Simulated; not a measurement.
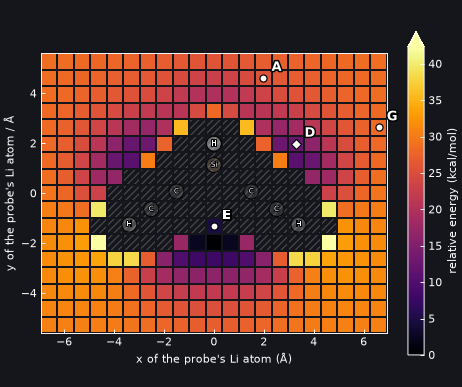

C₄H₄Si with the probe Li+. 
- The probe is moved over the molecule's main plane.
- The first coordinate is: x of the probe's Li atom; the second: y of the probe's Li atom.
- Nothing is relaxed (molecule and probe rigid).
- Grid: 21 × 17 points; 153 points were computed and 130 follow by symmetry. At 74 points there is no value (left out of the scan, as a rule where atoms come close).
- Energies: kcal/mol, counted from the lowest grid point.
- The restricted reference is unstable at some or all points, so the energies there are unreliable.
- Level of theory: RHF-MP2, frozen core/def2-SVP.

The picture shows one coloured cell a grid point, labelled circles for the molecule's atoms, projected on the plane, one colour for all values above the top of the scale, hatched blanks where no value was computed, lettered points.

Question: Is A the lowest point of the computed grid?

Answer: No. A lies 25.5 kcal/mol above the lowest grid point, which is at x of the probe's Li atom = 0.00 Å, y of the probe's Li atom = −1.98 Å [nearest 2 C at 2.54 Å].

Question: Rank the lettered points by energy, lowest first.

Answer: E (4.8 kcal/mol), D (12.3 kcal/mol), A (25.5 kcal/mol), G (28.3 kcal/mol).

Timing: a run of the MP2/def2-SVP calculation behind this (10 atoms in its input) took 7.6 min on one thread of Intel Xeon 6975P-C (Granite Rapids). Launch command: `dft run input.yaml --threads 1 --pin off --max-ram 2560MiB --backend cpu --events-out ev --progress --plain --runs-dir out`. The host was shared, and the program was a development build.
